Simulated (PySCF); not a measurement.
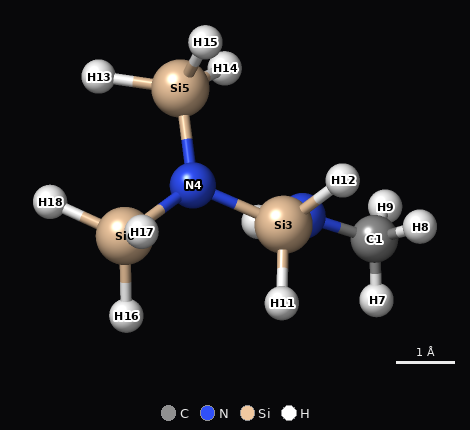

Fig. 1: The structure as given in the input (ball-and-stick view, seen at an oblique angle; atoms are numbered from 1 in the order of the input). Bond lengths as drawn: C–H 1.09 to 1.10 Å, C–N 1.44 Å, H–N 1.01 Å, H–Si 1.46 to 1.47 Å and N–Si 1.71 to 1.74 Å.

## CH₁₂N₂Si₃: excited-state calculation

System: CH₁₂N₂Si₃, SMILES CN[SiH2]N([SiH3])[SiH3].
Method: TDDFT LC-wPBE/6-311G**, vertical, IEF-PCM acetone (non-equilibrium linear response), core orbitals frozen in the response (PySCF 2.14.0).

The geometry comes from this level: GFN2-xTB. It belongs to a series of runs on one base structure; here: solvent acetone; LC-wPBE/6-311G**; 3 states; conv 1e-11.

Input
```
{"job": {"kind": "uv", "xc": "LC-wPBE", "basis": "6-311G**", "solvent": "acetone", "nstates": 3, "ntriplets": 2, "tda": false, "scf": {"conv": 1e-11}}, "charge": 0, "multiplicity": 1}
C      2.952839     0.465173     0.495644
N      1.589218     0.509206     0.033001
Si     0.442071    -0.704948     0.413241
N     -1.067458    -0.176007    -0.284157
Si    -1.773586     1.298196     0.316365
Si    -2.003493    -1.281771    -1.243484
H      3.598674    -0.143242    -0.147605
H      2.964173     0.029804     1.491942
H      3.367947     1.473856     0.547719
H      1.502781     0.974949    -0.857859
H      0.725100    -2.044913    -0.118640
H      0.368798    -0.761407     1.877062
H     -2.678355     1.793744    -0.721531
H     -0.710270     2.266404     0.572428
H     -2.524404     1.034288     1.550075
H     -1.093557    -1.976995    -2.154418
H     -2.693286    -2.251888    -0.385436
H     -2.975951    -0.498131    -2.002670
```

The first line tells a small driver script what to run in PySCF; the rest is the geometry in Å.

Machine: 1 CPU thread, shared host.

Launched with:
```bash
OMP_NUM_THREADS=1 python <driver script> task.json out
```

The program's output
```
final grid: 133440 points
cycle   1  E = -1023.0081086797  dE =  4.077e-01  |g| = 5.642e-01  |ddm| = 3.130e+00
cycle   2  E = -1023.0347832372  dE = -2.667e-02  |g| = 4.753e-01  |ddm| = 6.510e-01
cycle   3  E = -1023.0763031527  dE = -4.152e-02  |g| = 6.952e-02  |ddm| = 3.131e-01
cycle   4  E = -1023.0775068129  dE = -1.204e-03  |g| = 2.353e-02  |ddm| = 8.526e-02
cycle   5  E = -1023.0776127268  dE = -1.059e-04  |g| = 7.531e-03  |ddm| = 2.965e-02
cycle   6  E = -1023.0776249454  dE = -1.222e-05  |g| = 2.192e-03  |ddm| = 8.857e-03
cycle   7  E = -1023.0776262760  dE = -1.331e-06  |g| = 3.545e-04  |ddm| = 4.429e-03
cycle   8  E = -1023.0776263856  dE = -1.096e-07  |g| = 8.509e-05  |ddm| = 1.568e-03
cycle   9  E = -1023.0776263925  dE = -6.886e-09  |g| = 2.713e-05  |ddm| = 4.188e-04
cycle  10  E = -1023.0776263929  dE = -3.990e-10  |g| = 1.012e-05  |ddm| = 7.229e-05
cycle  11  E = -1023.0776263930  dE = -7.753e-11  |g| = 2.576e-06  |ddm| = 3.203e-05
cycle  12  E = -1023.0776263930  dE = -4.547e-12  |g| = 7.363e-07  |ddm| = 1.111e-05
converged SCF energy = -1023.0776263930

Static polarisability (au): isotropic 116.788, principal 110.510 115.482 124.373

Singlet excitations
state   eV       nm        f      main configurations
  1   6.7851    182.7   0.00768   H->L+3 0.30, H->L+1 0.27, H->L 0.21
  2   6.9262    179.0   0.00256   H-1->L 0.89
  3   7.1934    172.4   0.00450   H->L 0.40, H->L+1 0.24, H->L+8 0.12

Triplet excitations (Tamm-Dancoff, eV): 6.4605 6.5317
```

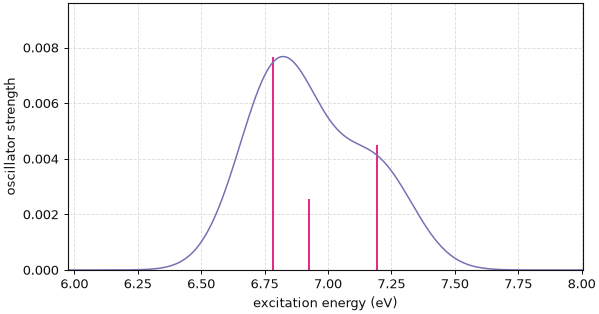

Fig. 2: Computed excitations as sticks (degenerate states added up, dark ones marked on the axis), with a Gaussian envelope of 0.35 eV full width at half maximum, scaled to the tallest. Of the 3 states the lowest lies at 6.79 eV (f = 0.008); the strongest line is at 6.79 eV, or 183 nm (f = 0.008).

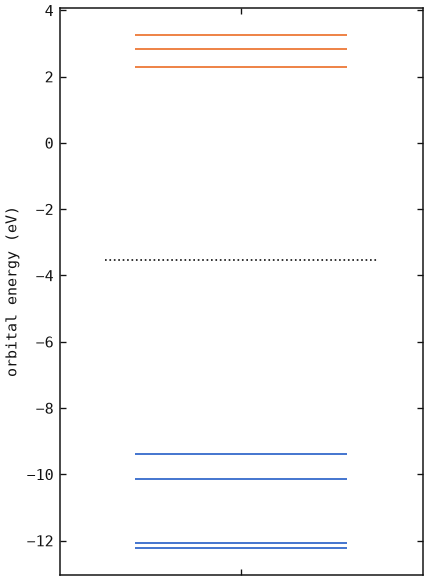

Fig. 3: Orbital energies near the frontier; the dotted line parts filled from empty levels, and levels within 0.02 eV of each other stand side by side. Highest filled −9.38 eV, lowest empty 2.29 eV, 11.67 eV apart.

Key numbers

| quantity | value |
| --- | --- |
| outcome | converged |
| total energy | −1023.077626 hartree |
| HOMO | −9.38 eV |
| LUMO | 2.29 eV |
| dipole moment | 1.44 D |
| mean polarisability | 116.79 a.u. |
| lowest singlet excitation | 6.79 eV |
| wall time | 33 s |
| peak memory | 1.1 GiB |

Notes

Settings chosen away from the usual ones: solvent acetone; LC-wPBE/6-311G**; 3 states; conv 1e-11.

Hardware: one thread of Arm Neoverse V1. The machine was shared with other jobs.
